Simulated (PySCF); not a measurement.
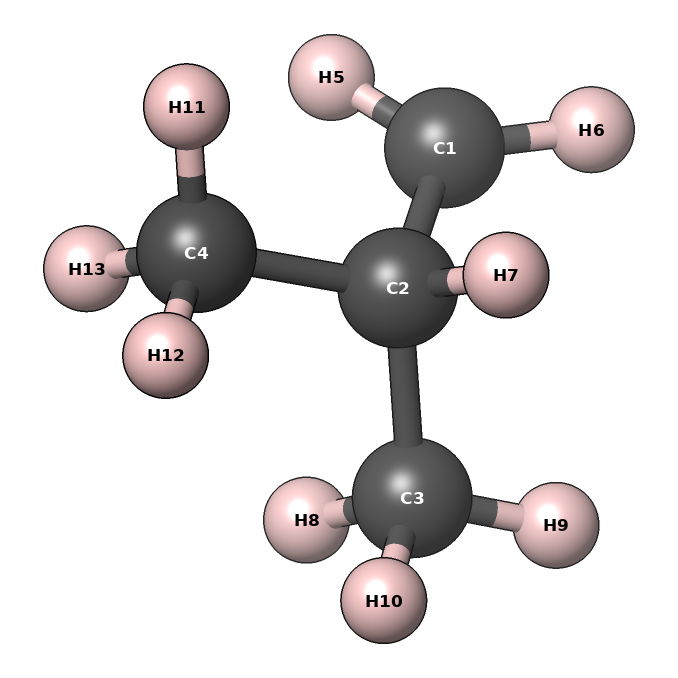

The species is neutral and a spin doublet. Computed geometry: GFN2-xTB optimisation. No frequency run is at hand to confirm it as a minimum. Level of theory: UKS B3LYP, pcH-1 on C H, non-relativistic (PySCF 2.14.0).

Give the isotropic hyperfine couplings (Fermi-contact term alone) of C1, C2, C3, C4, H5, H6, H7, H8, H9, H10, H11, H12, H13.

```csv
atom,isotope,a_iso (MHz)
C1,13C,93.0
C2,13C,−31.0
C3,13C,86.8
C4,13C,7.2
H5,1H,−63.3
H6,1H,−61.8
H7,1H,58.8
H8,1H,−3.8
H9,1H,−1.9
H10,1H,22.0
H11,1H,−1.7
H12,1H,1.0
H13,1H,−1.4
```

The PySCF run behind this (13 atoms in its input) took 22 s on one thread of Arm Neoverse V1, with a peak memory of 0.67 GiB. The host was shared, so the time is rough.
